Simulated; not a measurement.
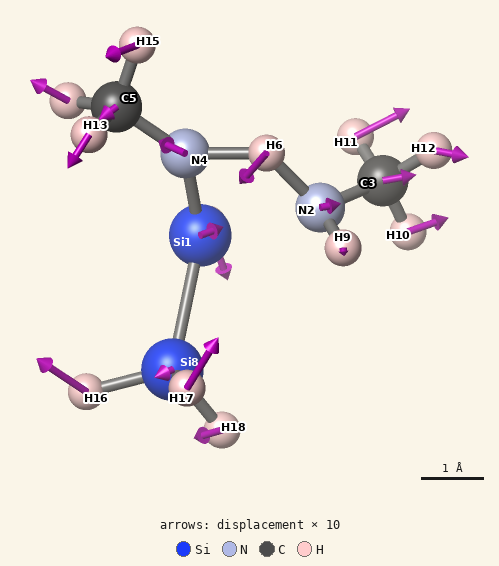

A constrained relaxation of C2H12N2Si2. The starting structure is drawn; purple arrows show the displacements, magnified 10 times. The two geometries are superimposed by the best rigid fit.

Style: ball-and-stick. Shown at a tilt.

The reaction that was planned forms N2–H6 and breaks Si1–N2, N4–H6 (atoms numbered from 1 in input order).

The calculation used RKS PBE0-D4/def2-SVP.

Input
```yaml
crystal:
  periodic: [false, false, false]
  atoms:
    - {symbol: Si, position_ang: [-0.669400, -0.483400, 0.061700]}
    - {symbol: N, position_ang: [0.951300, 0.343400, -1.029500]}
    - {symbol: C, position_ang: [0.784500, 0.717100, -2.410300]}
    - {symbol: N, position_ang: [-0.402800, 0.971700, 0.826400]}
    - {symbol: C, position_ang: [-0.902900, 1.660600, 1.983400]}
    - {symbol: H, position_ang: [0.589400, 1.192900, -0.052400]}
    - {symbol: H, position_ang: [-1.737200, -0.575900, -0.958600]}
    - {symbol: Si, position_ang: [-0.004200, -2.551500, 0.829800]}
    - {symbol: H, position_ang: [1.840800, -0.114300, -0.879600]}
    - {symbol: H, position_ang: [0.790600, -0.153600, -3.076800]}
    - {symbol: H, position_ang: [-0.174600, 1.222100, -2.514300]}
    - {symbol: H, position_ang: [1.572100, 1.404300, -2.740800]}
    - {symbol: H, position_ang: [-0.397800, 1.339500, 2.904000]}
    - {symbol: H, position_ang: [-1.978000, 1.509400, 2.121000]}
    - {symbol: H, position_ang: [-0.728600, 2.733000, 1.863400]}
    - {symbol: H, position_ang: [-0.978600, -3.131400, 1.765900]}
    - {symbol: H, position_ang: [1.278700, -2.534900, 1.543300]}
    - {symbol: H, position_ang: [0.166900, -3.549000, -0.236700]}
basis:
  gaussian: {orbitals: def2-SVP}
hamiltonian: {xc: pbe0, dispersion: d4}
relax: {f_tol: 0.04, max_steps: 150, escape_saddle: false, constraints: [{distance: [1, 5]}, {distance: [0, 1]}, {distance: [3, 5]}]}
```

Command:
```bash
dft run in.yaml --threads 2 --pin off --events-out ev --progress --plain --max-ram 32768MiB --backend cpu
```

Atoms of which element are displaced furthest, and by how much?

Hydrogen: up to 0.12 Å, against 0.07 Å for nitrogen.

Describe the change and its energy.

Over 4 geometry steps the energy falls by 4.09 kcal/mol. Largest force component left free by the constraints: 0.81 eV/Å at the start, 0.031 eV/Å at the end. H16 moves most after the best rigid fit: 0.12 Å. By element the largest moves are H 0.12 Å, N 0.07 Å, C 0.06 Å, Si 0.05 Å. Some distances before and after: Si1–Si8 2.304 → 2.357 Å, Si8–H16 1.470 → 1.497 Å, Si1–H7 1.480 → 1.505 Å, C3–H11 1.089 → 1.101 Å. Bond angles that change, for instance: Si1–N4–H6 87.8° → 82.3°, Si1–Si8–H17 113.8° → 109.8°, H17–Si8–H18 105.0° → 108.7°. The run took of the order of 60 core-seconds on a shared host.

Hardware: 2 threads of AMD EPYC 7R13. The machine was shared with other jobs. The program was a development build.
